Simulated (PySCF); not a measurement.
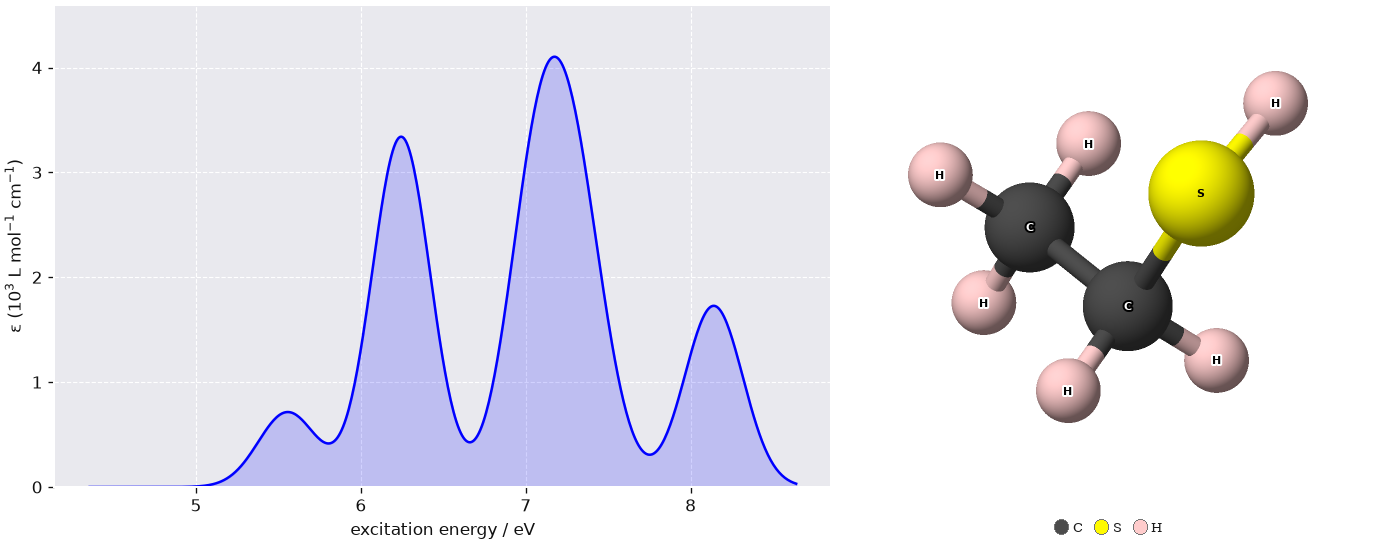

Computed absorption of C₂H₆S (ethanethiol), SMILES CCS. Vertical TDDFT excitations, PBE0/def2-SVPD (IEF-PCM cyclohexane) with PySCF, at a PBE0-D3(BJ)/def2-SVP geometry (no frequency check). Only the first 6 singlet excitations are included; each is broadened by a Gaussian of 1/e half-width 0.25 eV.

**Which of the computed transitions is the brightest, and what character does the calculation give it?**

S2 at 6.24 eV (199 nm), f = 0.052, mainly HOMO → LUMO+1 (95 %).

**List the transitions behind the spectrum.**

```csv
state,E (eV),λ (nm),f,main character
S1,5.56,223,0.011,HOMO → LUMO (92 %)
S2,6.24,199,0.052,HOMO → LUMO+1 (95 %)
S3,7.05,176,0.038,HOMO → LUMO+2 (67 %)
S4,7.26,171,0.033,HOMO → LUMO+3 (56 %)
S5,7.40,167,0.011,HOMO → LUMO+4 (57 %)
S6,8.14,152,0.027,HOMO−1 → LUMO (86 %)
```

Known limits of this run: states above the negative HOMO energy depend on the basis; core orbitals are frozen in the response.

Run time: the TDDFT PBE0/def2-SVPD run behind this (9 atoms in its input) needed 15 s of wall time on one thread (processor not recorded).
